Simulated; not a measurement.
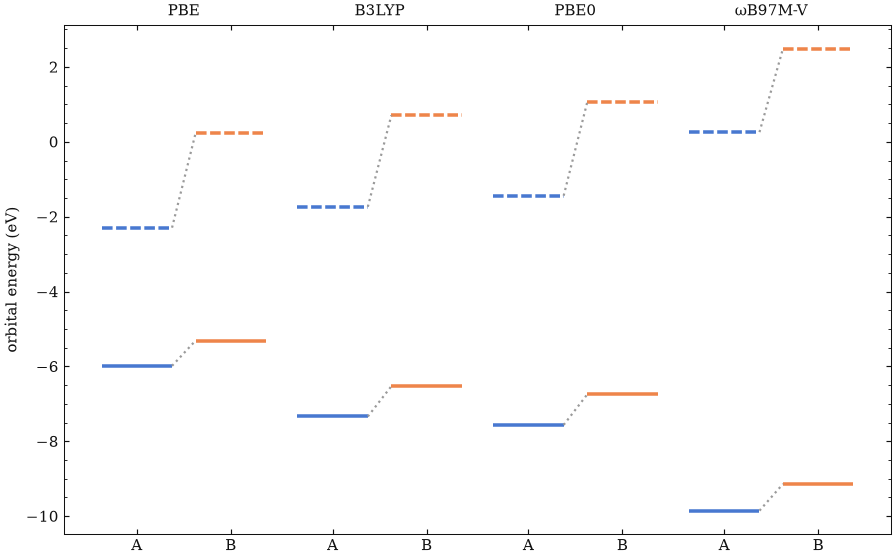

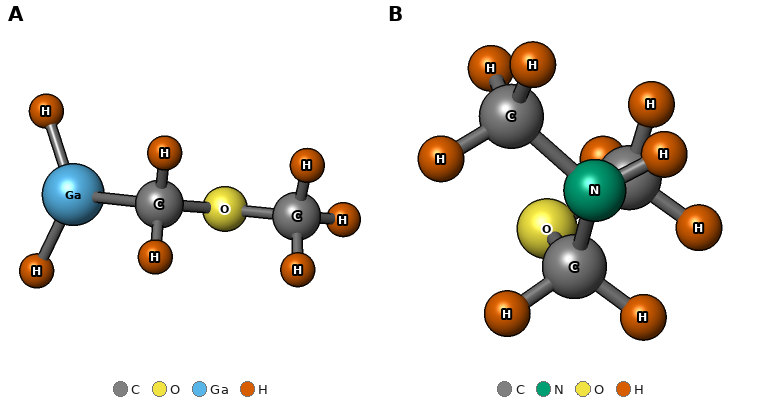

One change: A, C₂H₇GaO (SMILES CO[CH2][GaH2]), becomes B, C₃H₉NO (SMILES CNCOC). GaH₂ on C is replaced by CH₄N (bound through N). HOMO (solid) and LUMO (dashed) computed in def2-TZVPP at PBE0-D4/def2-TZVP geometries, both minima by their frequencies, gas phase. Empty levels above zero depend strongly on the basis.

**What does the change do to HOMO and LUMO?**

PBE: the HOMO rises by 0.67 eV, the LUMO rises by 2.52 eV, and the separation goes from 3.69 to 5.54 eV. B3LYP: the HOMO rises by 0.81 eV, the LUMO rises by 2.44 eV, and the separation goes from 5.60 to 7.24 eV. PBE0: the HOMO rises by 0.81 eV, the LUMO rises by 2.49 eV, and the separation goes from 6.12 to 7.80 eV. ωB97M-V: the HOMO rises by 0.71 eV, the LUMO rises by 2.23 eV, and the separation goes from 10.11 to 11.63 eV.

**Do the functionals agree on the effect?**

They agree on the direction for both levels; the HOMO shift lies between 0.67 and 0.81 eV and the LUMO shift between 2.23 and 2.52 eV, while the separations themselves differ by up to 6.4 eV between functionals.

Caveats: one conformer of each flexible molecule.
